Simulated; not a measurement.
# GeH3O2: single-point calculation

GeH3O2, multiplicity 2, computed with RPA (PBE)/cc-pVDZ, UKS.

A bond length was changed on purpose from its optimised value.

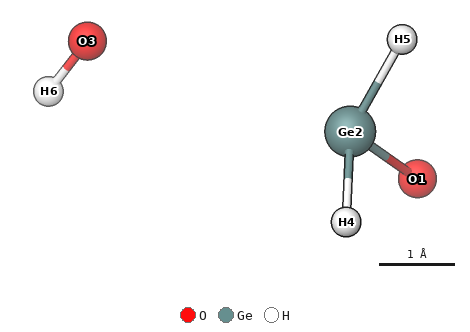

Fig. 1: The structure (ball-and-stick view, seen at a tilt; atoms are numbered from 1 in the order of the input). Sticks mark near contacts. Bond lengths as drawn: Ge–H 1.53 to 1.54 Å, Ge–O 1.79 Å and H–O 0.96 Å.

**Input**
```yaml
basis:
  gaussian:
    orbitals: cc-pVDZ
crystal:
  periodic: [false, false, false]
  atoms:
    - {symbol: O, position_ang: [-3.417476, -0.402499, -0.680086]}
    - {symbol: Ge, position_ang: [-1.973376, 0.222001, -1.532786]}
    - {symbol: O, position_ang: [1.186300, 0.124100, 0.735000]}
    - {symbol: H, position_ang: [-1.858276, -0.742399, -2.726786]}
    - {symbol: H, position_ang: [-2.170776, 1.700401, -1.865886]}
    - {symbol: H, position_ang: [1.381600, -0.751900, 1.076400]}
magnetization:
  spin_polarized: true
  initial_magnetization: 1
hamiltonian:
  xc: pbe
correlation:
  method: rpa
  frozen_orbitals: {Ge: 9, H: 0, O: 1}
accuracy: high
```

Machine: 1 thread of AMD EPYC (Zen 5), 16 GiB of memory available, shared host.

Launched with:
```bash
dft run molecule.yaml --threads 1 --pin off --max-ram 2610MiB --events-out events.jsonl --progress --plain --runs-dir runs
```

**The program's output**
```
Functional definition: PBE
  name "PBE"
  parameter kappa = 0.804
  parameter beta = 0.06672455060314922
  exchange = pbe_x(kappa = kappa, mu = beta*pi^2/3)
  correlation = pbe_c(beta = beta)
1417 factors; integrals over basis functions are off by at most 1.3e-8 eV
mean field evaluation 1: about -60623.9647 eV, gradient 5.8e1 eV
mean field evaluation 2: about -60623.9599 eV, gradient 5.8e1 eV
mean field evaluation 4: about -60619.5375 eV, gradient 6.0e1 eV
mean field evaluation 8: about -60631.3771 eV, gradient 3.9e1 eV
mean field evaluation 16: about -60642.5302 eV, gradient 3.9e-1 eV
mean field evaluation 32: about -60639.4018 eV, gradient 1.8e1 eV
mean field evaluation 64: about -60642.5214 eV, gradient 2.7e-1 eV
mean field evaluation 96: about -60642.4586 eV, gradient 1.3e0 eV
mean field evaluation 128: about -60642.4692 eV, gradient 8.2e-2 eV
mean field evaluation 160: about -60537.0942 eV, gradient 6.6e1 eV
mean field -60642.53456070 eV, -2228.5720401193 hartree, gradient 1.2e-8 eV, S^2 0.754687; 10 other end points of the search recorded, 0 dependent functions left out
11 core orbitals not correlated: weight in the atoms' cores, before any rotation towards them, 1.000 or more for the frozen orbitals, at most 0.000 for the correlated occupied ones
reference -60587.67795693 eV, -2226.5560971140 hartree; 15, 14 occupied and 44, 45 virtual orbitals, 1417 factors
Total energy: -60610.13818683 eV, -2227.3814953390 hartree
```

**Summary**

| quantity | value |
| --- | --- |
| outcome | converged |
| total energy | −2227.381495 hartree |
| SCF energy | −2228.572040 hartree |
| correlation energy | −0.825398 hartree |
| basis functions | 70 |
| ⟨S²⟩ | 0.755 |
| SCF solution under orbital rotations | stable |
| wall time | 12 s |
| peak memory | 0.31 GiB |
